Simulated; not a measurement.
# Vibrational modes of W₂CO₂

A single layer of W₂CO₂ with a hexagonal cell, 4.5 Å from its lowest to its highest nuclei. Drawn is one of the zone-centre modes. The arrows give direction and relative size of each atom's displacement. Modes computed with PBE by linear response.

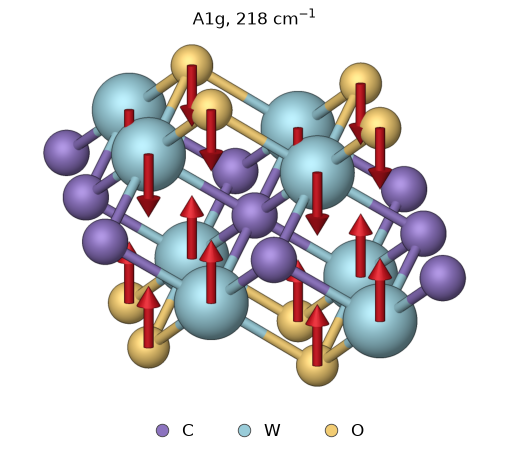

The A1g mode at 218 cm⁻¹: only W and O atoms move.

Away from the zone centre this structure has imaginary frequencies with PBE, so it isn't stable at this level.

Cost of the run (DFPT phonons, PBE, W2CO2, 5 atoms, k-mesh 18×18×1, cutoff 420 eV): 4.6 min of wall time on 4 threads of Arm Neoverse V1, shared host.
